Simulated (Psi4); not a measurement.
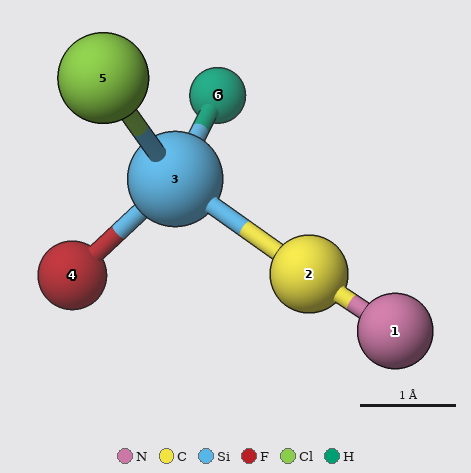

Fig. 1: The input geometry (ball-and-stick view, seen at an oblique angle; atoms are numbered from 1 in the order of the input).

## CHClFNSi: energy and gradient calculation

System: CHClFNSi, SMILES N#C[SiH](F)Cl.
Method: PBE0/cc-pVDZ, RKS (Psi4 1.11).

The geometry comes from this level: PBE0-D4/def2-TZVP.

Input file (chclfnsi.py)
```python
import psi4

psi4.set_memory(1600000000)
psi4.set_num_threads(1)
psi4.core.set_output_file('chclfnsi.out', False)

mol = psi4.geometry("""
0 1
N     -1.977800     0.308700     1.400100
C     -1.043300     0.191200     0.738300
Si     0.411900    -0.001400    -0.370200
F      1.492700     1.050000     0.097500
Cl     1.130200    -1.872300    -0.149400
H      0.028400     0.259800    -1.762400
symmetry c1
""")

options = {'basis': 'cc-pVDZ', 'reference': 'rks', 'scf_type': 'df', 'diis_max_vecs': 4}
psi4.set_options(options)

E, wfn = psi4.gradient('pbe0', molecule=mol, return_wfn=True)
print('gradient / Eh bohr^-1')
print(E.np.round(6))
print(f'energy = {wfn.energy():.10f} Eh')
for k, v in sorted(psi4.core.scalar_variables().items()):
    print(f'{k:45s} {v:18.10f}')
```

Machine: 1 thread of AMD EPYC (Zen 3), 16 GiB of memory available, shared host.

Run as:
```bash
python chclfnsi.py
```

Output
```
gradient() will perform analytic gradient computation.

   => Loading Basis Set <=

    Name: CC-PVDZ
    Role: ORBITAL
    Keyword: BASIS

         ---------------------------------------------------------
                                   SCF
                              RKS Reference
                        1 Threads,   1525 MiB Core
         ---------------------------------------------------------

  ==> Geometry <==

    Molecular point group: c1
    Full point group: C1

    Geometry (in Angstrom), charge = 0, multiplicity = 1:

       Center              X                  Y                   Z               Mass
    ------------   -----------------  -----------------  -----------------  -----------------
         N           -2.337747895014     0.663745812104     1.281151416575    14.003074004430
         C           -1.403247895014     0.546245812104     0.619351416575    12.000000000000
         SI           0.051952104986     0.353645812104    -0.489148583425    27.976926534650
         F            1.132752104986     1.405045812104    -0.021448583425    18.998403162730
         CL           0.770252104986    -1.517254187896    -0.268348583425    34.968852682000
         H           -0.331547895014     0.614845812104    -1.881348583425     1.007825032230

  Running in c1 symmetry.

  Rotational constants: A =      0.14835  B =      0.07779  C =      0.05534 [cm^-1]
  Rotational constants: A =   4447.47886  B =   2331.99669  C =   1659.10951 [MHz]
  Nuclear repulsion =  256.963226046751402

  Charge       = 0
  Multiplicity = 1
  Electrons    = 54
  Nalpha       = 27
  Nbeta        = 27

  ==> Algorithm <==

  SCF Algorithm Type is DF.
  DIIS enabled.
  MOM disabled.
  Fractional occupation disabled.
  Guess Type is SAD.
  Energy threshold   = 1.00e-08
  Density threshold  = 1.00e-08
  Integral threshold = 1.00e-12

  ==> Primary Basis <==

  Basis Set: CC-PVDZ
    Blend: CC-PVDZ
    Number of shells: 37
    Number of basis functions: 83
    Number of Cartesian functions: 88
    Spherical Harmonics?: true
    Max angular momentum: 2

  ==> DFT Potential <==

   => LibXC <=

    Version 7.1.2

   => Composite Functional: PBE0 <=

    PBE0 Hyb-GGA Exchange-Correlation Functional

    Deriv               =              1
    GGA                 =           TRUE
    Meta                =          FALSE

    Exchange Hybrid     =           TRUE
    MP2 Hybrid          =          FALSE

   => Exchange Functionals <=

    0.7500   Perdew, Burke & Ernzerhof

   => Exact (HF) Exchange <=

    0.2500               HF

   => Correlation Functionals <=

    1.0000   Perdew, Burke & Ernzerhof

   => LibXC Density Thresholds  <==

    XC_HYB_GGA_XC_PBEH:  1.00E-15

   => Molecular Quadrature <=

    Radial Scheme          =       TREUTLER
    Pruning Scheme         =           NONE
    Nuclear Scheme         =       TREUTLER

    Blocking Scheme        =         OCTREE
    BS radius alpha        =              1
    Pruning alpha          =              1
    Radial Points          =             75
    Spherical Points       =            302
    Total Points           =         128827
    Total Blocks           =           1037
    Max Points             =            256
    Max Functions          =             83
    Weights Tolerance      =       1.00E-15

   => Loading Basis Set <=

    Name: (CC-PVDZ AUX)
    Role: JKFIT
    Keyword: DF_BASIS_SCF

  ==> Integral Setup <==

  DFHelper Memory: AOs need 0.026 GiB; user supplied 0.867 GiB.
  SCF_SUBTYPE=INCORE selected. In-core MEM_DF algorithm will be used.
  Using in-core AOs.

  ==> MemDFJK: Density-Fitted J/K Matrices <==

    J tasked:                   Yes
    K tasked:                   Yes
    wK tasked:                   No
    Memory [MiB]:               887
    Algorithm:                 Core
    Schwarz Cutoff:           1E-12
    Mask sparsity (%):       0.1161
    Fitting Condition:        1E-10

   => Auxiliary Basis Set <=

  Basis Set: (CC-PVDZ AUX)
    Blend: CC-PVDZ-JKFIT
    Number of shells: 153
    Number of basis functions: 457
    Number of Cartesian functions: 528
    Spherical Harmonics?: true
    Max angular momentum: 3

  Cached 100.0% of DFT collocation blocks in 0.251 [GiB].

  Minimum eigenvalue in the overlap matrix is 6.4111670716E-03.
  Reciprocal condition number of the overlap matrix is 1.7111256618E-03.
    Using symmetric orthogonalization.

  ==> Pre-Iterations <==

  SCF Guess: Superposition of Atomic Densities via on-the-fly atomic UHF (no occupation information).

   -------------------------
    Irrep   Nso     Nmo
   -------------------------
     A         83      83
   -------------------------
    Total      83      83
   -------------------------

  ==> Iterations <==

                           Total Energy        Delta E     RMS |[F,P]|

   @DF-RKS iter SAD:  -942.07111577798491   -9.42071e+02   0.00000e+00
   @DF-RKS iter   1:  -942.49616561383937   -4.25050e-01   6.09414e-03 DIIS/ADIIS
   @DF-RKS iter   2:  -942.37703781252787    1.19128e-01   8.85912e-03 DIIS/ADIIS
   @DF-RKS iter   3:  -942.59198894642077   -2.14951e-01   2.62860e-03 DIIS/ADIIS
   @DF-RKS iter   4:  -942.61375927746531   -2.17703e-02   6.40464e-04 DIIS/ADIIS
   @DF-RKS iter   5:  -942.61476582103717   -1.00654e-03   1.79052e-04 DIIS/ADIIS
   @DF-RKS iter   6:  -942.61484972822268   -8.39072e-05   3.62858e-05 DIIS
   @DF-RKS iter   7:  -942.61485457430865   -4.84609e-06   7.44387e-06 DIIS
   @DF-RKS iter   8:  -942.61485456591640    8.39225e-09   8.03497e-06 DIIS
   @DF-RKS iter   9:  -942.61485475497386   -1.89057e-07   8.36161e-07 DIIS
   @DF-RKS iter  10:  -942.61485475674215   -1.76829e-09   4.43480e-07 DIIS
   @DF-RKS iter  11:  -942.61485475730092   -5.58771e-10   1.88462e-07 DIIS
   @DF-RKS iter  12:  -942.61485475737743   -7.65112e-11   8.51400e-08 DIIS
   @DF-RKS iter  13:  -942.61485475740005   -2.26237e-11   2.71332e-08 DIIS
   @DF-RKS iter  14:  -942.61485475740199   -1.93268e-12   1.58165e-08 DIIS
   @DF-RKS iter  15:  -942.61485475740596   -3.97904e-12   4.49482e-09 DIIS
  Energy and wave function converged.

  ==> Post-Iterations <==

   Electrons on quadrature grid:
      Ntotal   =   54.0000211396 ; deviation = 2.114e-05

    Orbital Energies [Eh]
    ---------------------

    Doubly Occupied:

       1A   -101.746865     2A    -66.395554     3A    -24.815752
       4A    -14.429621     5A    -10.280617     6A     -9.565690
       7A     -7.297856     8A     -7.291762     9A     -7.291438
      10A     -5.458318    11A     -3.794537    12A     -3.792776
      13A     -3.790093    14A     -1.266264    15A     -0.959814
      16A     -0.893697    17A     -0.648324    18A     -0.548439
      19A     -0.510966    20A     -0.506081    21A     -0.461379
      22A     -0.429162    23A     -0.401946    24A     -0.390984
      25A     -0.382279    26A     -0.374916    27A     -0.367861

    Virtual:

      28A     -0.044648    29A     -0.034974    30A      0.035913
      31A      0.073014    32A      0.087775    33A      0.137532
      34A      0.157671    35A      0.232040    36A      0.255928
      37A      0.312520    38A      0.358830    39A      0.378598
      40A      0.390117    41A      0.434704    42A      0.487661
      43A      0.520322    44A      0.540530    45A      0.582488
      46A      0.618083    47A      0.626575    48A      0.658522
      49A      0.686456    50A      0.702440    51A      0.742752
      52A      0.793006    53A      0.811058    54A      0.841159
      55A      0.846725    56A      0.863148    57A      0.869457
      58A      0.915111    59A      1.103094    60A      1.110122
      61A      1.118939    62A      1.233426    63A      1.239534
      64A      1.282996    65A      1.311068    66A      1.340482
      67A      1.410665    68A      1.505588    69A      1.524896
      70A      1.585365    71A      1.864074    72A      1.880750
      73A      1.942361    74A      2.255833    75A      2.430639
      76A      2.435380    77A      2.492259    78A      2.842646
      79A      3.544457    80A      3.547424    81A      3.609974
      82A      3.624552    83A      3.842829

    Final Occupation by Irrep:
              A
    DOCC [    27 ]
    NA   [    27 ]
    NB   [    27 ]

  @DF-RKS Final Energy:  -942.61485475740596

   => Energetics <=

    Nuclear Repulsion Energy =            256.9632260467514016
    One-Electron Energy =               -1812.3996133987550365
    Two-Electron Energy =                 667.1956185857687842
    DFT Exchange-Correlation Energy =     -54.3740859911709435
    Empirical Dispersion Energy =           0.0000000000000000
    VV10 Nonlocal Energy =                  0.0000000000000000
    Total Energy =                       -942.6148547574059648

Computation Completed

Properties will be evaluated at   0.000000,   0.000000,   0.000000 [a0]

Properties computed using the SCF density matrix

 Multipole Moments:

 ------------------------------------------------------------------------------------
     Multipole            Electronic (a.u.)      Nuclear  (a.u.)        Total (a.u.)
 ------------------------------------------------------------------------------------

 L = 1.  Multiply by 2.5417464519 to convert [e a0] to [Debye]
 Dipole X            :          2.5248592           -2.0765942            0.4482650
 Dipole Y            :         -0.7835766            0.6456700           -0.1379065
 Dipole Z            :          0.6663013           -1.5122033           -0.8459019
 Magnitude           :                                                    0.9672175

 ------------------------------------------------------------------------------------

	total time  =          7 seconds =       0.12 minutes

         ------------------------------------------------------------
                                   SCF GRAD
         ------------------------------------------------------------

  ==> Geometry <==

    Molecular point group: c1
    Full point group: C1

    Geometry (in Angstrom), charge = 0, multiplicity = 1:

       Center              X                  Y                   Z               Mass
    ------------   -----------------  -----------------  -----------------  -----------------
         N           -2.337747895014     0.663745812104     1.281151416575    14.003074004430
         C           -1.403247895014     0.546245812104     0.619351416575    12.000000000000
         SI           0.051952104986     0.353645812104    -0.489148583425    27.976926534650
         F            1.132752104986     1.405045812104    -0.021448583425    18.998403162730
         CL           0.770252104986    -1.517254187896    -0.268348583425    34.968852682000
         H           -0.331547895014     0.614845812104    -1.881348583425     1.007825032230

  Nuclear repulsion =  256.963226046751402

  ==> Basis Set <==

  Basis Set: CC-PVDZ
    Blend: CC-PVDZ
    Number of shells: 37
    Number of basis functions: 83
    Number of Cartesian functions: 88
    Spherical Harmonics?: true
    Max angular momentum: 2

  ==> DFJKGrad: Density-Fitted SCF Gradients <==

    Gradient:                    1
    J tasked:                  Yes
    K tasked:                  Yes
    wK tasked:                  No
    Integrals threads:           1
    Memory [MiB]:             1144
    Schwarz Cutoff:          1E-12
    Fitting Condition:       1E-10

   => Auxiliary Basis Set <=

  Basis Set: (CC-PVDZ AUX)
    Blend: CC-PVDZ-JKFIT
    Number of shells: 153
    Number of basis functions: 457
    Number of Cartesian functions: 528
    Spherical Harmonics?: true
    Max angular momentum: 3

  ==> DFT Potential <==

   => LibXC <=

    Version 7.1.2

   => Composite Functional: PBE0 <=

    PBE0 Hyb-GGA Exchange-Correlation Functional

    Deriv               =              1
    GGA                 =           TRUE
    Meta                =          FALSE

    Exchange Hybrid     =           TRUE
    MP2 Hybrid          =          FALSE

   => Exchange Functionals <=

    0.7500   Perdew, Burke & Ernzerhof

   => Exact (HF) Exchange <=

    0.2500               HF

   => Correlation Functionals <=

    1.0000   Perdew, Burke & Ernzerhof

   => LibXC Density Thresholds  <==

    XC_HYB_GGA_XC_PBEH:  1.00E-15

   => Molecular Quadrature <=

    Radial Scheme          =       TREUTLER
    Pruning Scheme         =           NONE
    Nuclear Scheme         =       TREUTLER

    Blocking Scheme        =         OCTREE
    BS radius alpha        =              1
    Pruning alpha          =              1
    Radial Points          =             75
    Spherical Points       =            302
    Total Points           =         128827
    Total Blocks           =           1037
    Max Points             =            256
    Max Functions          =             83
    Weights Tolerance      =       1.00E-15

  -Total Gradient:
     Atom            X                  Y                   Z
    ------   -----------------  -----------------  -----------------
       1        0.022003666240    -0.002832101490    -0.015598578116
       2       -0.016888154288     0.002339025915     0.011746933894
       3        0.026415050535     0.015602044522     0.012289122571
       4       -0.027432539546    -0.026275963344    -0.011905866091
       5       -0.004939428619     0.011968906616    -0.001408238455
       6        0.001004427722    -0.000764035358     0.004680665398

	total time  =          2 seconds =       0.03 minutes
```

Standard output
```
gradient / Eh bohr^-1
[[ 0.022004 -0.002832 -0.015599]
 [-0.016888  0.002339  0.011747]
 [ 0.026415  0.015602  0.012289]
 [-0.027433 -0.026276 -0.011906]
 [-0.004939  0.011969 -0.001408]
 [ 0.001004 -0.000764  0.004681]]
energy = -942.6148547574 Eh
CURRENT ENERGY                                   -942.6148547574
CURRENT REFERENCE ENERGY                         -942.6148547574
DD SOLVATION ENERGY                                 0.0000000000
DFT FUNCTIONAL TOTAL ENERGY                      -942.6148547574
DFT TOTAL ENERGY                                 -942.6148547574
DFT VV10 ENERGY                                     0.0000000000
DFT XC ENERGY                                     -54.3740859912
GRID ELECTRONS ALPHA                               27.0000105698
GRID ELECTRONS BETA                                27.0000105698
GRID ELECTRONS TOTAL                               54.0000211396
NUCLEAR REPULSION ENERGY                          256.9632260468
ONE-ELECTRON ENERGY                             -1812.3996133988
PCM POLARIZATION ENERGY                             0.0000000000
PE ENERGY                                           0.0000000000
SCF ITERATION ENERGY                             -942.6148547574
SCF ITERATIONS                                     15.0000000000
SCF TOTAL ENERGY                                 -942.6148547574
TWO-ELECTRON ENERGY                               667.1956185858
XC GRID RADIAL POINTS                              75.0000000000
XC GRID SPHERICAL POINTS                          302.0000000000
XC GRID TOTAL POINTS                           128827.0000000000
```

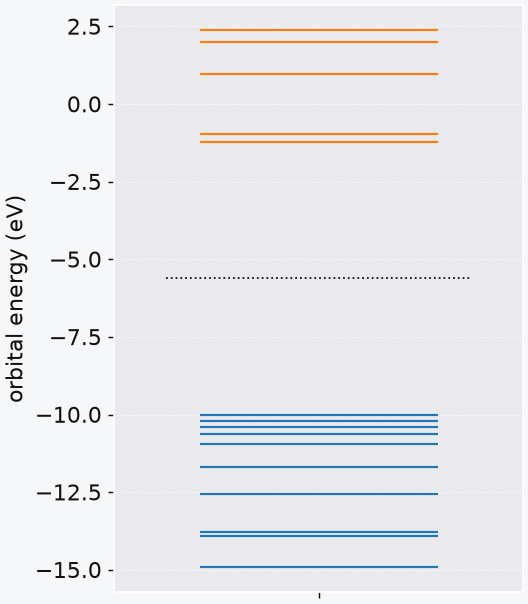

Fig. 2: Orbital energies near the frontier; the dotted line parts filled from empty levels, and levels within 0.02 eV of each other stand side by side. Highest filled −10.01 eV, lowest empty −1.21 eV, 8.80 eV apart.

Results in brief

```json
{"quantity": "outcome", "value": "converged"}
{"quantity": "total energy", "value": "−942.614855 hartree"}
{"quantity": "basis functions", "value": "83"}
{"quantity": "largest force", "value": "2.047 eV/Å"}
{"quantity": "HOMO", "value": "−10.01 eV"}
{"quantity": "LUMO", "value": "−1.21 eV"}
{"quantity": "dipole moment", "value": "2.46 D"}
{"quantity": "wall time", "value": "11 s"}
{"quantity": "peak memory", "value": "0.52 GiB"}
```
